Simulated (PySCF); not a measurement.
# C3H8O2Si: core binding energies at several levels of theory

Aim: compute the core binding energies of C3H8O2Si (`C=COC[SiH2]O`) at several levels, and see how far they spread and what each costs.

Programs: PySCF 2.14.0, with density-fitted response routines of our own. Each step states its level of theory. These are calculated values for one molecule in the gas phase, unless marked as measured. Atoms are numbered from 0 throughout.

## Step 1: The molecule as given

14 atoms, charge 0, multiplicity 1; geometry from: GFN2-xTB. The atoms were then displaced at random by about 0.01 Å, so the start is not that level's minimum.

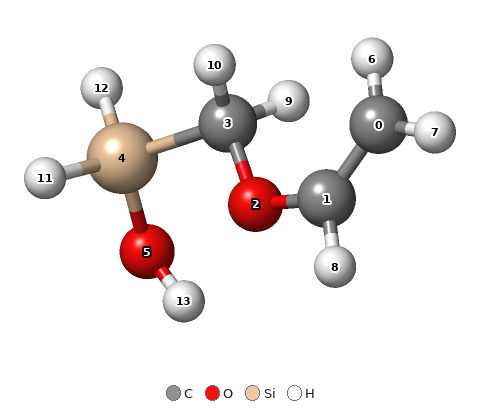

The starting geometry (carbon grey, oxygen red, silicon light orange, hydrogen white), atoms numbered.

## Step 2: Geometry optimisation at PBE0-D3(BJ)/def2-SVP

What the job is given:

```
{"job": {"xc": "PBE0", "basis": "def2-SVP", "d3": "d3bj", "grid": 1, "shake": 0.01, "kind": "geom"}, "charge": 0, "multiplicity": 1}
C     -2.528010    -0.064070     0.567530
C     -1.578790     0.700860     1.057960
O     -0.257770     0.559210     0.893710
C      0.261250    -0.539090     0.127240
Si     2.131240    -0.446140     0.236110
O      2.619630     1.034370    -0.232600
H     -2.368100    -0.897910    -0.061920
H     -3.555880     0.209530     0.775320
H     -1.774390     1.571260     1.706110
H     -0.144200    -0.456010    -0.887510
H     -0.175740    -1.478970     0.548900
H      2.507890    -0.690410     1.646330
H      2.733590    -1.330920    -0.718550
H      2.122120     1.813230     0.036070
```

The run is started by

```console
> OMP_NUM_THREADS=1 python probes_run.py task.json out
```

One launch serves the whole session: the jobs run in the order shown.

The log of the run:

```text
step   0  E = -558.35308060  max force = 0.027397
step   1  E = -558.35906005  max force = 0.005186
step   2  E = -558.35935382  max force = 0.001851
step   3  E = -558.35937334  max force = 0.001771
step   4  E = -558.35933520  max force = 0.002736
step   5  E = -558.35940516  max force = 0.000282
step   6  E = -558.35940793  max force = 0.000184
optimisation converged
```

It took 56 s on 1 thread of Arm Neoverse V1, shared host; peak memory 0.49 GiB.

Step by step: (the energy doesn't fall at every step)

```
step  energy from step 0 (eV)  largest force component (eV/Å)
   0                   0.0000                          1.4088
   1                  -0.1627                          0.2667
   2                  -0.1707                          0.0952
   3                  -0.1712                          0.0911
   4                  -0.1702                          0.1407
   5                  -0.1721                          0.0145
   6                  -0.1722                          0.0095
```

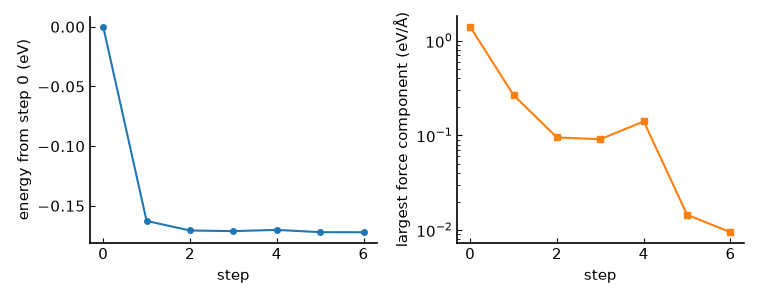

Energy and largest force along the relaxation.

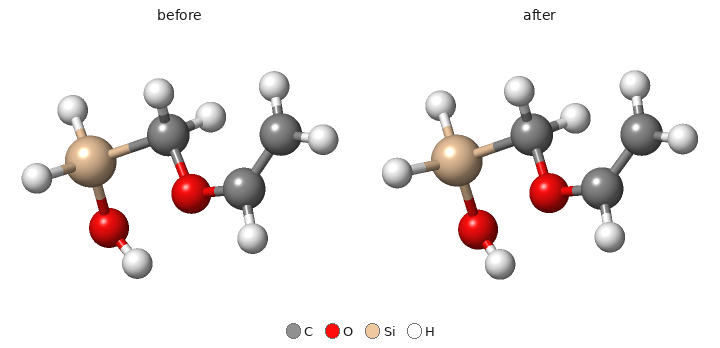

Before and after, at one scale.

Close pairs (by a distance rule), those that changed most:

```
   bond  before (Å)  after (Å)  change (Å)
Si4–H12       1.434      1.488      +0.054
 Si4–O5       1.628      1.664      +0.036
  C0–H6       1.057      1.091      +0.034
  C0–C1       1.314      1.336      +0.022
  O2–C3       1.436      1.417      -0.020
 C3–Si4       1.875      1.892      +0.016
Si4–H11       1.480      1.495      +0.015
 C3–H10       1.119      1.107      -0.012
```

The next job starts from the end point, and lists it.

```
                         at the end point                value
  point group (found at 0.08 Å tolerance)                   C1
rotational constants (GHz, main isotopes)  8.005, 1.322, 1.214
                        dipole moment (D)                 1.29
```

## Step 3: Core holes by ΔSCF: SCAN, X2C

What the job is given:

```
{"job": {"kind": "xps"}, "charge": 0, "multiplicity": 1}
C     -2.770783    -0.155305     0.400710
C     -1.788700     0.579391     0.931497
O     -0.462126     0.433574     0.756173
C     -0.015022    -0.615529    -0.084083
Si     1.872985    -0.494062    -0.092588
O      2.307866     1.047497    -0.544107
H     -2.591409    -0.998305    -0.267873
H     -3.804253     0.093229     0.643396
H     -1.991687     1.421264     1.600625
H     -0.425075    -0.492894    -1.105164
H     -0.366787    -1.596806     0.289597
H      2.372601    -0.844046     1.272244
H      2.441121    -1.428808    -1.101746
H      1.816069     1.740663    -0.090722
```

Method: delta-SCF UKS SCAN, pcX-2 on the ionised atom, pcseg-1 elsewhere, spin-free X2C.

The log of the run:

```text
ground state, core basis on atom 0 (C), 159 functions
  cycle   1  E = -559.46437526  |g| = 8.17e-01
  cycle   2  E = -559.18193529  |g| = 1.44e+00
  cycle   3  E = -559.59258884  |g| = 1.70e-01
  cycle   4  E = -559.59855019  |g| = 6.32e-02
  cycle   5  E = -559.59934514  |g| = 2.49e-02
  cycle   6  E = -559.59947748  |g| = 1.29e-02
  cycle   7  E = -559.59951645  |g| = 3.44e-03
  cycle   8  E = -559.59951842  |g| = 9.71e-04
  cycle   9  E = -559.59951725  |g| = 1.56e-04
  E(ground) = -559.64501414 Eh
hole in C 1s of atom 0
  cycle   1  E = -548.36632177  |g| = 1.51e+00
  cycle   2  E = -546.12739714  |g| = 2.16e+00
  cycle   3  E = -548.53977929  |g| = 9.17e-01
  cycle   4  E = -548.89106206  |g| = 3.24e-01
  cycle   5  E = -548.92932306  |g| = 1.73e-01
  cycle   6  E = -548.93798596  |g| = 1.04e-01
  cycle   7  E = -548.94217612  |g| = 1.54e-02
  cycle   8  E = -548.94228665  |g| = 6.23e-03
  cycle   9  E = -548.94230766  |g| = 2.78e-03
  cycle  10  E = -548.94231316  |g| = 1.57e-03
  cycle  11  E = -548.94231491  |g| = 6.17e-04
  cycle  12  E = -548.94231621  |g| = 4.97e-04
  E(ion) = -548.98706306 Eh   <S^2> = 0.7772   hole on atom = 1.000   binding energy = 290.018 eV
ground state, core basis on atom 1 (C), 159 functions
  cycle   1  E = -559.60120138  |g| = 6.12e-02
  cycle   2  E = -559.60052306  |g| = 5.64e-02
  cycle   3  E = -559.60086301  |g| = 4.49e-02
  cycle   4  E = -559.60137599  |g| = 9.29e-03
  cycle   5  E = -559.60139314  |g| = 1.23e-03
  cycle   6  E = -559.60139352  |g| = 3.08e-04
  E(ground) = -559.64716625 Eh
hole in C 1s of atom 1
  cycle   1  E = -548.29593244  |g| = 1.51e+00
  cycle   2  E = -544.85271791  |g| = 2.74e+00
  cycle   3  E = -548.55491005  |g| = 7.76e-01
  cycle   4  E = -548.74158823  |g| = 5.26e-01
  cycle   5  E = -548.83618098  |g| = 2.49e-01
  cycle   6  E = -548.85605589  |g| = 1.46e-01
  cycle   7  E = -548.86527579  |g| = 2.76e-02
  cycle   8  E = -548.86576328  |g| = 1.50e-02
  cycle   9  E = -548.86604084  |g| = 7.92e-03
  cycle  10  E = -548.86622707  |g| = 6.44e-03
  cycle  11  E = -548.86634291  |g| = 3.36e-03
  cycle  12  E = -548.86635952  |g| = 1.82e-03
  cycle  13  E = -548.86636303  |g| = 7.33e-04
  cycle  14  E = -548.86636480  |g| = 1.53e-04
  E(ion) = -548.91042769 Eh   <S^2> = 0.8465   hole on atom = 1.000   binding energy = 292.162 eV
ground state, core basis on atom 2 (O), 159 functions
  cycle   1  E = -559.62695968  |g| = 9.83e-02
  cycle   2  E = -559.62542969  |g| = 9.09e-02
  cycle   3  E = -559.62596342  |g| = 7.60e-02
  cycle   4  E = -559.62727936  |g| = 4.09e-03
  cycle   5  E = -559.62728373  |g| = 1.23e-03
  cycle   6  E = -559.62728522  |g| = 3.26e-04
  E(ground) = -559.67124711 Eh
hole in O 1s of atom 2
  cycle   1  E = -538.97900532  |g| = 2.23e+00
  cycle   2  E = -537.87965754  |g| = 2.52e+00
  cycle   3  E = -539.55422781  |g| = 7.13e-01
  cycle   4  E = -539.63789221  |g| = 5.51e-01
  cycle   5  E = -539.80644872  |g| = 1.10e-01
  cycle   6  E = -539.81133426  |g| = 3.71e-02
  cycle   7  E = -539.81195228  |g| = 1.03e-02
  cycle   8  E = -539.81198888  |g| = 6.20e-03
  cycle   9  E = -539.81200519  |g| = 2.01e-03
  cycle  10  E = -539.81200780  |g| = 9.97e-04
  cycle  11  E = -539.81201136  |g| = 8.19e-04
  cycle  12  E = -539.81201631  |g| = 6.65e-04
  cycle  13  E = -539.81202045  |g| = 3.63e-04
  E(ion) = -539.85582519 Eh   <S^2> = 0.7640   hole on atom = 1.000   binding energy = 539.205 eV
ground state, core basis on atom 3 (C), 159 functions
  cycle   1  E = -559.60046685  |g| = 7.92e-02
  cycle   2  E = -559.59864543  |g| = 1.12e-01
  cycle   3  E = -559.60080248  |g| = 3.18e-02
  cycle   4  E = -559.60095059  |g| = 1.72e-02
  cycle   5  E = -559.60103540  |g| = 1.51e-03
  cycle   6  E = -559.60103701  |g| = 2.60e-04
  E(ground) = -559.64587157 Eh
hole in C 1s of atom 3
  cycle   1  E = -548.30565722  |g| = 1.51e+00
  cycle   2  E = -545.69066040  |g| = 2.51e+00
  cycle   3  E = -548.29000860  |g| = 1.14e+00
  cycle   4  E = -548.77677703  |g| = 4.97e-01
  cycle   5  E = -548.84921407  |g| = 2.38e-01
  cycle   6  E = -548.87055036  |g| = 9.97e-02
  cycle   7  E = -548.87543434  |g| = 2.67e-02
  cycle   8  E = -548.87579406  |g| = 7.83e-03
  cycle   9  E = -548.87583475  |g| = 2.27e-03
  cycle  10  E = -548.87583890  |g| = 1.14e-03
  cycle  11  E = -548.87584166  |g| = 6.84e-04
  cycle  12  E = -548.87584165  |g| = 4.73e-04
  E(ion) = -548.91972378 Eh   <S^2> = 0.7731   hole on atom = 1.000   binding energy = 291.873 eV
ground state, core basis on atom 4 (Si), 170 functions
  cycle   1  E = -559.70046191  |g| = 2.89e-01
  cycle   2  E = -559.70055165  |g| = 4.43e-02
  cycle   3  E = -559.70051506  |g| = 3.82e-02
  cycle   4  E = -559.70072021  |g| = 1.50e-02
  cycle   5  E = -559.70076319  |g| = 3.11e-03
  cycle   6  E = -559.70076625  |g| = 6.20e-04
  cycle   7  E = -559.70076566  |g| = 1.19e-04
  E(ground) = -559.70421509 Eh
hole in Si 1s of atom 4
  cycle   1  E = -490.75703075  |g| = 4.35e+00
  cycle   2  E = -489.35253839  |g| = 2.48e+00
  cycle   3  E = -483.48845987  |g| = 3.02e+00
  cycle   4  E = -491.50897251  |g| = 7.87e-01
  cycle   5  E = -491.66225523  |g| = 5.95e-01
  cycle   6  E = -491.79907817  |g| = 1.12e-01
  cycle   7  E = -491.80405315  |g| = 6.55e-02
  cycle   8  E = -491.80544338  |g| = 4.17e-02
  cycle   9  E = -491.80620206  |g| = 1.08e-02
  cycle  10  E = -491.80625903  |g| = 3.37e-03
  cycle  11  E = -491.80626549  |g| = 7.02e-04
  cycle  12  E = -491.80626569  |g| = 2.50e-04
  E(ion) = -491.81771021 Eh   <S^2> = 0.7523   hole on atom = 1.000   binding energy = 1847.286 eV
hole in Si 2p of atom 4
  cycle   1  E = -555.41775504  |g| = 1.23e+00
  cycle   2  E = -553.85707665  |g| = 1.60e+00
  cycle   3  E = -555.43337891  |g| = 6.98e-01
  cycle   4  E = -555.71012539  |g| = 1.87e-01
  cycle   5  E = -555.71750335  |g| = 1.84e-01
  cycle   6  E = -555.73218117  |g| = 5.64e-02
  cycle   7  E = -555.73358533  |g| = 1.98e-02
  cycle   8  E = -555.73374558  |g| = 8.18e-03
  cycle   9  E = -555.73377411  |g| = 2.45e-03
  cycle  10  E = -555.73377581  |g| = 1.07e-03
  cycle  11  E = -555.73377648  |g| = 3.28e-04
  E(ion) = -555.74862572 Eh   <S^2> = 0.7516   hole on atom = 1.003   binding energy = 107.637 eV
  2p3/2 = 107.401 eV   2p1/2 = 108.025 eV
ground state, core basis on atom 5 (O), 159 functions
  cycle   1  E = -559.63104048  |g| = 9.89e-02
  cycle   2  E = -559.63062720  |g| = 6.36e-02
  cycle   3  E = -559.63079785  |g| = 5.77e-02
  cycle   4  E = -559.63136167  |g| = 6.16e-03
  cycle   5  E = -559.63136924  |g| = 2.05e-03
  cycle   6  E = -559.63137196  |g| = 4.08e-04
  E(ground) = -559.67364997 Eh
hole in O 1s of atom 5
  cycle   1  E = -539.02761786  |g| = 2.22e+00
  cycle   2  E = -537.03416869  |g| = 2.52e+00
  cycle   3  E = -539.51971796  |g| = 7.82e-01
  cycle   4  E = -539.78452030  |g| = 3.23e-01
  cycle   5  E = -539.80719163  |g| = 2.57e-01
  cycle   6  E = -539.83537286  |g| = 8.28e-02
  cycle   7  E = -539.83860272  |g| = 1.33e-02
  cycle   8  E = -539.83867361  |g| = 6.72e-03
  cycle   9  E = -539.83869510  |g| = 1.85e-03
  cycle  10  E = -539.83869622  |g| = 9.24e-04
  cycle  11  E = -539.83869697  |g| = 3.37e-04
  E(ion) = -539.88179267 Eh   <S^2> = 0.7618   hole on atom = 1.000   binding energy = 538.564 eV
```

It took 58 s on 1 thread of Arm Neoverse V1, shared host; peak memory 0.63 GiB.

Binding energies by hole, beside the orbital energy of the ground state; the difference holds orbital relaxation and, for a density functional, its self-interaction error:

```
       hole  stands for                                    environment  ΔSCF (eV; 2p as the shell's mean)  −ε (eV)   ⟨S²⟩
  C1s on C0          C0  β carbon of an enol-ether or enamine type C=C                             290.02    273.3  0.777
  C1s on C1          C1                   alkene carbon bearing oxygen                             292.16    275.3  0.846
  O1s on O2          O2                                   ether oxygen                             539.21    517.9  0.764
  C1s on C3          C3                     sp3 CH2 bonded to O and Si                             291.87    275.0  0.773
Si1s on Si4         Si4                    silicon bonded to C, O, 2 H                            1847.29   1793.9  0.752
Si2p on Si4         Si4                    silicon bonded to C, O, 2 H                             107.61     96.6  0.752
  O1s on O5          O5                         oxygen bonded to Si, H                             538.56    516.6  0.762
```

With the spin-orbit splitting: Si4 2p3/2 107.40, 2p1/2 108.03 eV. The table gives each 2p level as the mean over the whole 2p shell (two parts 2p3/2, one part 2p1/2), which differs a little from the single hole in the log.

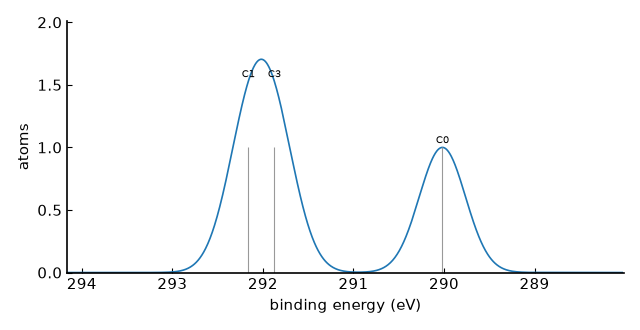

The C1s photoelectron lines, weighted by the number of atoms. Lines are broadened to a width of 0.60 eV (Gaussian).

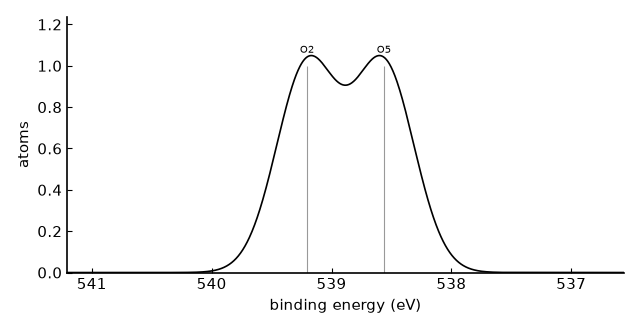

The O1s photoelectron lines, weighted by the number of atoms. Lines are broadened to a width of 0.60 eV (Gaussian).

## Step 4: X-ray photoelectron lines: B3LYP, X2C

Same as in step 3 but for these lines:

```diff
@@ -1,2 +1,2 @@
-{"job": {"kind": "xps"}, "charge": 0, "multiplicity": 1}
+{"job": {"kind": "xps", "xc": "B3LYP"}, "charge": 0, "multiplicity": 1}
 C     -2.770783    -0.155305     0.400710
```

Method: delta-SCF UKS B3LYP, pcX-2 on the ionised atom, pcseg-1 elsewhere, spin-free X2C.

The log of the run:

```text
ground state, core basis on atom 0 (C), 159 functions
  cycle   1  E = -559.61850398  |g| = 8.31e-01
  cycle   2  E = -559.39330546  |g| = 1.36e+00
  cycle   3  E = -559.74969715  |g| = 1.24e-01
  cycle   4  E = -559.75248642  |g| = 5.54e-02
  cycle   5  E = -559.75313262  |g| = 1.58e-02
  cycle   6  E = -559.75318557  |g| = 6.74e-03
  cycle   7  E = -559.75319514  |g| = 1.84e-03
  cycle   8  E = -559.75319769  |g| = 3.44e-04
  E(ground) = -559.75348542 Eh
hole in C 1s of atom 0
  cycle   1  E = -548.52129947  |g| = 1.51e+00
  cycle   2  E = -547.87361512  |g| = 1.83e+00
  cycle   3  E = -548.98657296  |g| = 5.06e-01
  cycle   4  E = -549.03558742  |g| = 3.75e-01
  cycle   5  E = -549.08846228  |g| = 5.12e-02
  cycle   6  E = -549.08934553  |g| = 1.94e-02
  cycle   7  E = -549.08954410  |g| = 3.25e-03
  cycle   8  E = -549.08955276  |g| = 2.19e-03
  cycle   9  E = -549.08955615  |g| = 9.43e-04
  cycle  10  E = -549.08955611  |g| = 4.67e-04
  E(ion) = -549.08989469 Eh   <S^2> = 0.7647   hole on atom = 1.000   binding energy = 290.171 eV
ground state, core basis on atom 1 (C), 159 functions
  cycle   1  E = -559.75485565  |g| = 4.51e-02
  cycle   2  E = -559.75474014  |g| = 3.02e-02
  cycle   3  E = -559.75485008  |g| = 2.04e-02
  cycle   4  E = -559.75494764  |g| = 5.06e-03
  cycle   5  E = -559.75495238  |g| = 7.26e-04
  cycle   6  E = -559.75495270  |g| = 1.30e-04
  E(ground) = -559.75542146 Eh
hole in C 1s of atom 1
  cycle   1  E = -548.45253003  |g| = 1.51e+00
  cycle   2  E = -545.72098947  |g| = 2.49e+00
  cycle   3  E = -548.75578161  |g| = 7.07e-01
  cycle   4  E = -548.93279540  |g| = 4.32e-01
  cycle   5  E = -549.00129928  |g| = 1.63e-01
  cycle   6  E = -549.01011918  |g| = 9.14e-02
  cycle   7  E = -549.01330719  |g| = 1.61e-02
  cycle   8  E = -549.01343015  |g| = 6.87e-03
  cycle   9  E = -549.01347416  |g| = 2.81e-03
  cycle  10  E = -549.01349801  |g| = 1.69e-03
  cycle  11  E = -549.01351564  |g| = 7.39e-04
  cycle  12  E = -549.01351687  |g| = 4.00e-04
  E(ion) = -549.01396817 Eh   <S^2> = 0.7805   hole on atom = 1.000   binding energy = 292.290 eV
ground state, core basis on atom 2 (O), 159 functions
  cycle   1  E = -559.77967700  |g| = 6.87e-02
  cycle   2  E = -559.77934497  |g| = 5.16e-02
  cycle   3  E = -559.77952030  |g| = 4.00e-02
  cycle   4  E = -559.77980994  |g| = 5.22e-03
  cycle   5  E = -559.77981665  |g| = 4.64e-04
  E(ground) = -559.78041025 Eh
hole in O 1s of atom 2
  cycle   1  E = -539.14646333  |g| = 2.24e+00
  cycle   2  E = -538.44099724  |g| = 2.37e+00
  cycle   3  E = -539.85101428  |g| = 5.21e-01
  cycle   4  E = -539.88764706  |g| = 3.98e-01
  cycle   5  E = -539.97160830  |g| = 5.71e-02
  cycle   6  E = -539.97280179  |g| = 1.33e-02
  cycle   7  E = -539.97288694  |g| = 3.05e-03
  cycle   8  E = -539.97289068  |g| = 1.11e-03
  cycle   9  E = -539.97289105  |g| = 5.66e-04
  cycle  10  E = -539.97289083  |g| = 2.26e-04
  E(ion) = -539.97358110 Eh   <S^2> = 0.7574   hole on atom = 1.000   binding energy = 538.971 eV
ground state, core basis on atom 3 (C), 159 functions
  cycle   1  E = -559.75355643  |g| = 5.84e-02
  cycle   2  E = -559.75293363  |g| = 7.21e-02
  cycle   3  E = -559.75381445  |g| = 1.84e-02
  cycle   4  E = -559.75386324  |g| = 9.02e-03
  cycle   5  E = -559.75388526  |g| = 7.73e-04
  cycle   6  E = -559.75388554  |g| = 2.06e-04
  E(ground) = -559.75411781 Eh
hole in C 1s of atom 3
  cycle   1  E = -548.46348345  |g| = 1.51e+00
  cycle   2  E = -547.49918119  |g| = 2.04e+00
  cycle   3  E = -548.97546067  |g| = 3.45e-01
  cycle   4  E = -549.01145602  |g| = 1.97e-01
  cycle   5  E = -549.02571864  |g| = 6.17e-02
  cycle   6  E = -549.02709738  |g| = 1.49e-02
  cycle   7  E = -549.02720915  |g| = 2.31e-03
  cycle   8  E = -549.02721441  |g| = 1.25e-03
  cycle   9  E = -549.02721584  |g| = 1.12e-03
  cycle  10  E = -549.02721591  |g| = 2.69e-04
  E(ion) = -549.02752720 Eh   <S^2> = 0.7613   hole on atom = 1.000   binding energy = 291.885 eV
ground state, core basis on atom 4 (Si), 170 functions
  cycle   1  E = -559.82655020  |g| = 1.67e-01
  cycle   2  E = -559.82670256  |g| = 4.30e-02
  cycle   3  E = -559.82681645  |g| = 2.32e-02
  cycle   4  E = -559.82689880  |g| = 6.12e-03
  cycle   5  E = -559.82690512  |g| = 1.21e-03
  cycle   6  E = -559.82690576  |g| = 3.35e-04
  E(ground) = -559.82706182 Eh
hole in Si 1s of atom 4
  cycle   1  E = -490.92156122  |g| = 4.39e+00
  cycle   2  E = -489.66692819  |g| = 2.41e+00
  cycle   3  E = -487.70532019  |g| = 2.21e+00
  cycle   4  E = -491.75841031  |g| = 7.31e-01
  cycle   5  E = -491.94274496  |g| = 3.48e-01
  cycle   6  E = -491.98516204  |g| = 8.88e-02
  cycle   7  E = -491.98873980  |g| = 2.44e-02
  cycle   8  E = -491.98894674  |g| = 1.29e-02
  cycle   9  E = -491.98901634  |g| = 4.02e-03
  cycle  10  E = -491.98902300  |g| = 1.10e-03
  cycle  11  E = -491.98902404  |g| = 2.67e-04
  E(ion) = -491.98913258 Eh   <S^2> = 0.7517   hole on atom = 1.000   binding energy = 1845.964 eV
hole in Si 2p of atom 4
  cycle   1  E = -555.55199391  |g| = 1.23e+00
  cycle   2  E = -554.10389961  |g| = 1.54e+00
  cycle   3  E = -555.60348047  |g| = 6.64e-01
  cycle   4  E = -555.84682988  |g| = 1.85e-01
  cycle   5  E = -555.86133328  |g| = 1.44e-01
  cycle   6  E = -555.87057867  |g| = 4.40e-02
  cycle   7  E = -555.87140457  |g| = 1.26e-02
  cycle   8  E = -555.87146446  |g| = 5.81e-03
  cycle   9  E = -555.87147786  |g| = 1.21e-03
  cycle  10  E = -555.87147912  |g| = 4.92e-04
  E(ion) = -555.87160237 Eh   <S^2> = 0.7518   hole on atom = 1.002   binding energy = 107.634 eV
  2p3/2 = 107.401 eV   2p1/2 = 108.021 eV
ground state, core basis on atom 5 (O), 159 functions
  cycle   1  E = -559.78342275  |g| = 6.84e-02
  cycle   2  E = -559.78333785  |g| = 3.62e-02
  cycle   3  E = -559.78338421  |g| = 3.37e-02
  cycle   4  E = -559.78357039  |g| = 3.32e-03
  cycle   5  E = -559.78357561  |g| = 4.57e-04
  E(ground) = -559.78369146 Eh
hole in O 1s of atom 5
  cycle   1  E = -539.19428309  |g| = 2.23e+00
  cycle   2  E = -537.34061678  |g| = 2.50e+00
  cycle   3  E = -539.72832558  |g| = 7.19e-01
  cycle   4  E = -539.96201285  |g| = 2.74e-01
  cycle   5  E = -539.98460670  |g| = 1.80e-01
  cycle   6  E = -539.99780297  |g| = 6.43e-02
  cycle   7  E = -539.99968443  |g| = 7.92e-03
  cycle   8  E = -539.99970858  |g| = 3.46e-03
  cycle   9  E = -539.99971403  |g| = 7.16e-04
  cycle  10  E = -539.99971410  |g| = 1.97e-04
  E(ion) = -539.99976766 Eh   <S^2> = 0.7566   hole on atom = 1.000   binding energy = 538.348 eV
```

Run time: 71 s. Hardware: 1 thread of Arm Neoverse V1, shared host; peak memory 0.72 GiB.

The holes in one table. −ε is the ground-state orbital energy:

```
       hole  stands for                                    environment  ΔSCF (eV; 2p as the shell's mean)  −ε (eV)   ⟨S²⟩
  C1s on C0          C0  β carbon of an enol-ether or enamine type C=C                             290.17    276.7  0.765
  C1s on C1          C1                   alkene carbon bearing oxygen                             292.29    278.6  0.780
  O1s on O2          O2                                   ether oxygen                             538.97    522.1  0.757
  C1s on C3          C3                     sp3 CH2 bonded to O and Si                             291.89    278.3  0.761
Si1s on Si4         Si4                    silicon bonded to C, O, 2 H                            1845.96   1803.4  0.752
Si2p on Si4         Si4                    silicon bonded to C, O, 2 H                             107.61     99.2  0.752
  O1s on O5          O5                         oxygen bonded to Si, H                             538.35    520.9  0.757
```

With the spin-orbit splitting: Si4 2p3/2 107.40, 2p1/2 108.02 eV. The table gives each 2p level as the mean over the whole 2p shell (two parts 2p3/2, one part 2p1/2), which differs a little from the single hole in the log.

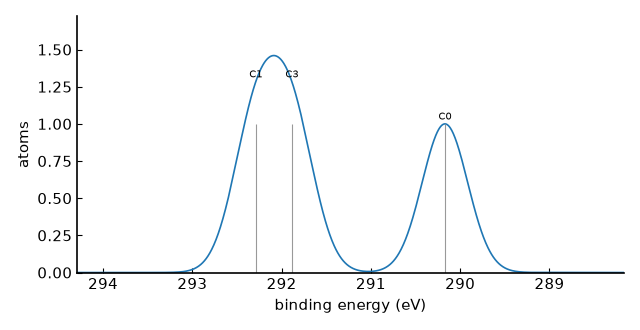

The C1s photoelectron lines, weighted by the number of atoms. Lines are broadened to a width of 0.60 eV (Gaussian).

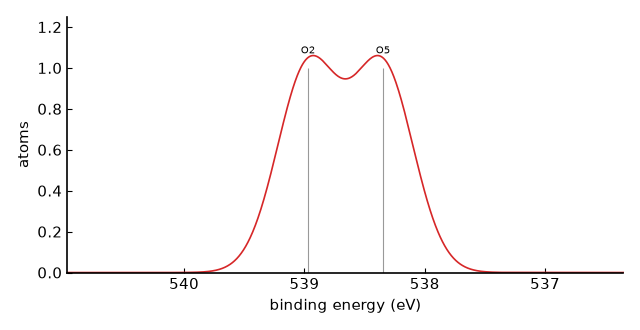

The O1s photoelectron lines, weighted by the number of atoms. Lines are broadened to a width of 0.60 eV (Gaussian).

(Part 1 of 4 ends here.)
